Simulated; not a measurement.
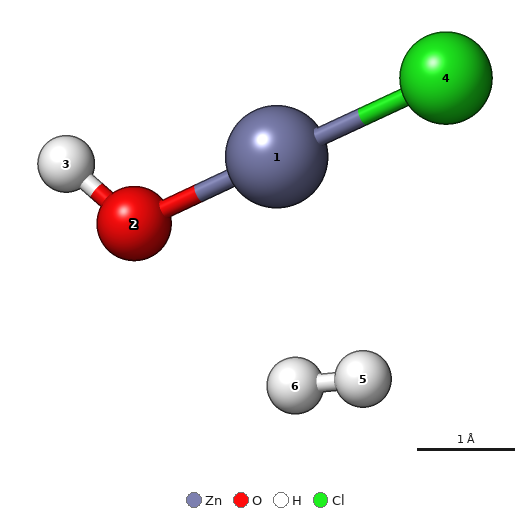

The starting structure (ball-and-stick view, seen at a tilt; atoms are numbered from 1 in the order of the input). Sticks mark near contacts. Bond lengths as drawn: Cl–Zn 2.11 Å, H–H 0.76 Å, H–O 0.96 Å and O–Zn 1.77 Å.

ZnH3ClO: nudged elastic band

ZnH3ClO, computed with RKS PBE0/def2-SVP.

It belongs to a series of runs on one base structure; here: band between the two ends. Figures and captions count atoms from 1; the log counts them from 0 in places.

**The input**
```yaml
crystal:
  periodic: [false, false, false]
  atoms:
    - { symbol: Zn, position_ang: [-0.21678, -0.066757, 0.216588] }
    - { symbol: O, position_ang: [-0.38295, -0.120146, 1.982781] }
    - { symbol: H, position_ang: [-1.248952, -0.361205, 2.324785] }
    - { symbol: Cl, position_ang: [-0.012868, -0.00183, -1.877971] }
    - { symbol: H, position_ang: [2.140803, 0.592465, 0.578782] }
    - { symbol: H, position_ang: [1.846849, 0.508272, 1.279937] }
basis:
  gaussian: { orbitals: def2-SVP }
hamiltonian:
  xc: pbe0
neb:
  order_check: false
  images: 5
  f_tol: 0.03
  max_iterations: 60
  final_atoms:
    - { symbol: Zn, position_ang: [0.95851787, 0.45457346, -0.12672416] }
    - { symbol: O, position_ang: [0.01736176, 0.14429011, 1.78150169] }
    - { symbol: H, position_ang: [-0.76436776, -0.33351485, 1.45335874] }
    - { symbol: Cl, position_ang: [-0.85551195, -0.39053659, -1.00436849] }
    - { symbol: H, position_ang: [2.38754614, 1.03536099, -0.11684215] }
    - { symbol: H, position_ang: [0.38255594, -0.35937412, 2.51797636] }
  initial_path:
    images:
      - { positions_ang: [[-0.21678, -0.066757, 0.216588], [-0.38295, -0.120146, 1.982781], [-1.248952, -0.361205, 2.324785], [-0.012868, -0.00183, -1.877971], [2.140803, 0.592465, 0.578782], [1.846849, 0.508272, 1.279937]] }
      - { positions_ang: [[-0.14017572, -0.0430756, 0.14221836], [-0.26340885, -0.08223657, 2.03289606], [-1.1459575, -0.33684967, 2.3674849], [0.00880066, 0.00394411, -2.00069784], [1.99874755, 0.55096652, 0.59095703], [1.66809587, 0.4580502, 1.3720435]] }
      - { positions_ang: [[-0.06357144, -0.0193942, 0.06784872], [-0.14386769, -0.04432714, 2.08301111], [-1.042963, -0.31249435, 2.41018479], [0.03046931, 0.00971823, -2.12342468], [1.8566921, 0.50946805, 0.60313207], [1.48934273, 0.40782841, 1.46415]] }
      - { positions_ang: [[0.01303283, 0.0042872, -0.00652092], [-0.02432654, -0.00641771, 2.13312617], [-0.93996851, -0.28813902, 2.45288469], [0.05213797, 0.01549234, -2.24615153], [1.71463665, 0.46796957, 0.6153071], [1.3105896, 0.35760661, 1.55625649]] }
      - { positions_ang: [[0.32819451, 0.15438262, -0.04658867], [-0.01043044, 0.04381823, 2.01591801], [-0.88143493, -0.3032643, 2.11970937], [-0.250412, -0.11985063, -1.83222385], [1.93893981, 0.65710004, 0.37125735], [1.00124505, 0.11861304, 1.87682978]] }
      - { positions_ang: [[0.64335619, 0.30447804, -0.08665641], [0.00346566, 0.09405417, 1.89870985], [-0.82290134, -0.31838957, 1.78653406], [-0.55296198, -0.25519361, -1.41829617], [2.16324297, 0.84623052, 0.1272076], [0.69190049, -0.12038054, 2.19740307]] }
      - { positions_ang: [[0.95851787, 0.45457346, -0.12672416], [0.01736176, 0.14429011, 1.78150169], [-0.76436776, -0.33351485, 1.45335874], [-0.85551195, -0.39053659, -1.00436849], [2.38754614, 1.03536099, -0.11684215], [0.38255594, -0.35937412, 2.51797636]] }
```

Run on 1 thread of Arm Neoverse V1, 24 GiB of memory available, shared host.

Command:
```bash
dft run input.yaml --threads 1 --pin off --max-ram 2048MiB --backend cpu --events-out ev --progress --plain --runs-dir out
```

**Log**
```
Engine: dft, aarch64-unknown-linux-gnu
Functional definition: PBE0
  parameter a = 0.25
  parameter kappa = 0.804
  parameter beta = 0.06672455060314922
  exchange = (1 - a)*pbe_x(kappa = kappa, mu = beta*pi^2/3) + a*exact_x
  correlation = pbe_c(beta = beta)
786 factors; integrals over basis functions are off by at most 4.3e-4 eV
mean field evaluation 1: about -63007.4314 eV, gradient 6.0e1 eV
mean field evaluation 2: about -62979.6088 eV, gradient 1.3e2 eV
mean field evaluation 4: about -63013.4890 eV, gradient 8.9e0 eV
mean field evaluation 8: about -63013.6885 eV, gradient 3.4e-1 eV
mean field evaluation 16: about -63013.6888 eV, gradient 8.5e-5 eV
mean field -63013.68881786 eV, -2315.7103518441 hartree, gradient 8.5e-5 eV, S^2 0.000000; 0 other end points of the search recorded, 0 dependent functions left out
the calculation of the forces begins
reference -63013.68884809 eV, -2315.7103529551 hartree; 29, 29 occupied and 49, 49 virtual orbitals, 786 factors
790 factors; integrals over basis functions are off by at most 9.0e-4 eV
mean field -63014.37307176 eV, -2315.7354977109 hartree, gradient 5.8e-5 eV, S^2 0.000000; 0 other end points of the search recorded, 0 dependent functions left out
[... from here on the field's lines of each further geometry are left out, up to the last ...]
NEB iter   1: max|band force component| = 1.659e1 eV/Å  barrier→ = 2.1918 eV  barrier← = 2.8761 eV  Δτ_max = 0.2000 Å  (178 SCF iters)
NEB iter   2: max|band force component| = 2.583e0 eV/Å  barrier→ = 1.0523 eV  barrier← = 1.7366 eV  Δτ_max = 0.1933 Å  (150 SCF iters)
NEB iter   3: max|band force component| = 1.710e0 eV/Å  barrier→ = 0.8364 eV  barrier← = 1.5206 eV  Δτ_max = 0.2000 Å  (146 SCF iters)
NEB iter   4: max|band force component| = 1.470e0 eV/Å  barrier→ = 0.7633 eV  barrier← = 1.4475 eV  Δτ_max = 0.1898 Å  (141 SCF iters)
NEB iter   5: max|band force component| = 2.101e0 eV/Å  barrier→ = 0.6834 eV  barrier← = 1.3676 eV  Δτ_max = 0.0985 Å  (143 SCF iters)
NEB iter   6: max|band force component| = 1.157e0 eV/Å  barrier→ = 0.5102 eV  barrier← = 1.1944 eV  Δτ_max = 0.0997 Å  (146 SCF iters)
NEB iter   7: max|band force component| = 1.339e0 eV/Å  barrier→ = 0.4798 eV  barrier← = 1.1640 eV  Δτ_max = 0.0482 Å  (146 SCF iters)
NEB iter   8: max|band force component| = 7.174e-1 eV/Å  barrier→ = 0.4981 eV  barrier← = 1.1823 eV  Δτ_max = 0.0503 Å  (148 SCF iters)
NEB iter   9: max|band force component| = 5.176e-1 eV/Å  barrier→ = 0.5286 eV  barrier← = 1.2128 eV  Δτ_max = 0.0500 Å  (150 SCF iters)
NEB iter  10: max|band force component| = 5.926e-1 eV/Å  barrier→ = 0.5567 eV  barrier← = 1.2409 eV  CI = image 2  Δτ_max = 0.0998 Å  (149 SCF iters)
NEB iter  11: max|band force component| = 7.611e-1 eV/Å  barrier→ = 0.6289 eV  barrier← = 1.3131 eV  CI = image 2  Δτ_max = 0.2000 Å  (142 SCF iters)
NEB iter  12: max|band force component| = 1.134e0 eV/Å  barrier→ = 0.6983 eV  barrier← = 1.3825 eV  CI = image 2  Δτ_max = 0.1003 Å  (146 SCF iters)
NEB iter  13: max|band force component| = 4.954e-1 eV/Å  barrier→ = 0.7070 eV  barrier← = 1.3912 eV  CI = image 2  Δτ_max = 0.1006 Å  (140 SCF iters)
NEB iter  14: max|band force component| = 1.345e-1 eV/Å  barrier→ = 0.6891 eV  barrier← = 1.3734 eV  CI = image 2  Δτ_max = 0.0203 Å  (146 SCF iters)
NEB iter  15: max|band force component| = 4.474e-2 eV/Å  barrier→ = 0.6889 eV  barrier← = 1.3731 eV  CI = image 2  Δτ_max = 0.0062 Å  (137 SCF iters)
the calculation of the forces begins
reference -63014.31290571 eV, -2315.7332866493 hartree; 29, 29 occupied and 49, 49 virtual orbitals, 792 factors
786 factors; integrals over basis functions are off by at most 1.3e-3 eV
mean field evaluation 704: about -63013.0001 eV, gradient 9.9e-5 eV
mean field -63013.00014267 eV, -2315.6850434975 hartree, gradient 2.1e-5 eV, S^2 0.000000; 1 other end points of the search recorded, 0 dependent functions left out
the calculation of the forces begins
reference -63013.00017398 eV, -2315.6850446481 hartree; 29, 29 occupied and 49, 49 virtual orbitals, 786 factors
NEB iter  16: max|band force component| = 1.466e-2 eV/Å  barrier→ = 0.6887 eV  barrier← = 1.3729 eV  CI = image 2  Δτ_max = 0.0000 Å  (235 SCF iters)
```

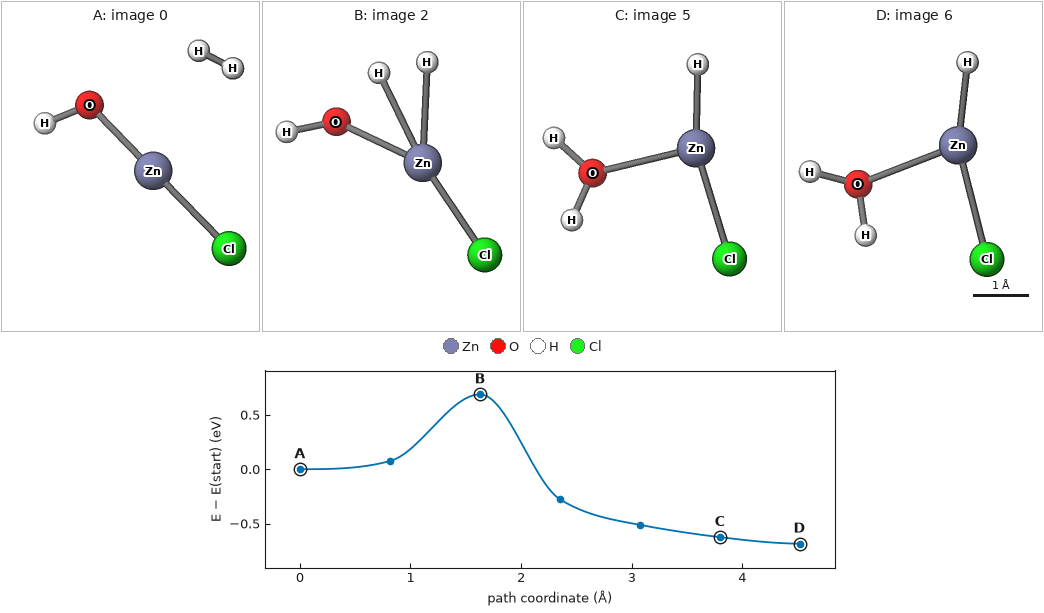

Images of the last band (counted from 0; ball-and-stick, seen at an oblique angle) above the energy along the path; the line is a cubic interpolation that uses the forces. The highest image is number 2, 0.689 eV above the start and 1.373 eV above the end (the climbing image); the end lies 0.684 eV below the start. The path is 4.52 Å long. The band converged in 16 iterations.

```
Total energy: -63013.00017398 eV, -2315.6850446481 hartree
Atom 0 at     0.284234     0.158323    -0.060523 Å, force    -0.001340    -0.000941     0.012378 eV/Å
Atom 1 at    -0.180882     0.231548     1.801388 Å, force     0.004964     0.008885    -0.011645 eV/Å
Atom 2 at    -0.648113    -0.436331     2.318977 Å, force     0.005691    -0.004655     0.000005 eV/Å
Atom 3 at    -0.282337    -0.116332    -2.081453 Å, force     0.000263     0.000439    -0.001333 eV/Å
Atom 4 at     1.836412     0.421228     0.934088 Å, force    -0.004489    -0.002516     0.003782 eV/Å
Atom 5 at     1.116788     0.292362     1.592423 Å, force    -0.005088    -0.001211    -0.003187 eV/Å
Dipole moment:     0.015250    -0.183249     0.523647 e Å
this run last wrote the band of iteration 16 to [file]
```

**The last band as extended XYZ (Å, eV, eV/Å)**
```
6
Properties=species:S:1:pos:R:3:forces:R:3 image=0 energy=-63013.68882
Zn   -0.2168   -0.0668    0.2166    0.0024   0.0007   0.0035
O    -0.3830   -0.1201    1.9828   -0.0032  -0.0007  -0.0021
H    -1.2490   -0.3612    2.3248   -0.0029  -0.0009   0.0003
Cl   -0.0129   -0.0018   -1.8780   -0.0005  -0.0002   0.0013
H     2.1408    0.5925    0.5788   -0.0018  -0.0005   0.0025
H     1.8468    0.5083    1.2799    0.0061   0.0016  -0.0055
6
Properties=species:S:1:pos:R:3:forces:R:3 image=1 energy=-63013.61283
Zn   -0.1836    0.0495    0.0692   -0.2036  -0.0466   0.0596
O    -0.3856    0.2123    1.8395   -0.1029  -0.0102   0.0060
H    -0.8105   -0.5170    2.3006   -0.0866  -0.0257  -0.0110
Cl   -0.1865   -0.0937   -2.0290    0.0631   0.0135   0.0198
H     2.1214    0.4958    0.8950    0.1317   0.0241  -0.0082
H     1.5710    0.4039    1.4295    0.1984   0.0449  -0.0662
6
Properties=species:S:1:pos:R:3:forces:R:3 image=2 energy=-63013.00014
Zn    0.2842    0.1583   -0.0605   -0.0013  -0.0009   0.0124
O    -0.1809    0.2315    1.8014    0.0050   0.0089  -0.0116
H    -0.6481   -0.4363    2.3190    0.0057  -0.0047   0.0000
Cl   -0.2823   -0.1163   -2.0815    0.0003   0.0004  -0.0013
H     1.8364    0.4212    0.9341   -0.0045  -0.0025   0.0038
H     1.1168    0.2924    1.5924   -0.0051  -0.0012  -0.0032
6
Properties=species:S:1:pos:R:3:forces:R:3 image=3 energy=-63013.96526
Zn    0.6584    0.2038   -0.2090    0.3621   0.0438  -0.1537
O    -0.2148    0.2605    1.7914   -0.0090   0.0210  -0.0146
H    -0.6286   -0.4473    2.3014    0.0451  -0.0180  -0.0020
Cl   -0.3925   -0.1223   -2.0288   -0.1382  -0.0132   0.0660
H     1.9524    0.4098    0.6916    0.1089   0.0053  -0.2583
H     0.7512    0.2463    1.9583   -0.3688  -0.0389   0.3627
6
Properties=species:S:1:pos:R:3:forces:R:3 image=4 energy=-63014.20007
Zn    0.8031    0.2684   -0.2455    0.0540   0.0116  -0.0049
O    -0.1347    0.1698    1.7260    0.0134  -0.0155  -0.0254
H    -0.7262   -0.4978    2.0943   -0.0510   0.0032  -0.0651
Cl   -0.6482   -0.1782   -1.7510   -0.0442  -0.0185   0.0680
H     2.1900    0.5888    0.3827    0.0702   0.0319  -0.0713
H     0.6422    0.1999    2.2984   -0.0424  -0.0127   0.0987
6
Properties=species:S:1:pos:R:3:forces:R:3 image=5 energy=-63014.31288
Zn    0.8843    0.3792   -0.2124    0.0231   0.0096   0.0083
O    -0.0246    0.1117    1.7167    0.0143  -0.0007  -0.0054
H    -0.7724   -0.4963    1.7759   -0.0228   0.0182  -0.0595
Cl   -0.8166   -0.2560   -1.3723   -0.0157  -0.0207   0.0617
H     2.3290    0.8350    0.1009    0.0326   0.0254  -0.0415
H     0.5264   -0.0229    2.4961   -0.0314  -0.0318   0.0365
6
Properties=species:S:1:pos:R:3:forces:R:3 image=6 energy=-63014.37307
Zn    0.9585    0.4546   -0.1267   -0.0102   0.0015  -0.0146
O     0.0174    0.1443    1.7815   -0.0103   0.0094  -0.0171
H    -0.7644   -0.3335    1.4534    0.0143   0.0054  -0.0012
Cl   -0.8555   -0.3905   -1.0044    0.0110   0.0027   0.0112
H     2.3875    1.0354   -0.1168   -0.0030  -0.0028   0.0016
H     0.3826   -0.3594    2.5180   -0.0018  -0.0162   0.0201
```

**Summary**

| quantity | value |
| --- | --- |
| outcome | converged |
| highest image above the start | 0.689 eV |
| highest image above the end | 1.373 eV |
| wall time | 4.2 min |
| peak memory | 0.16 GiB |

Whether the highest image is a saddle point, and of what order, was not checked.
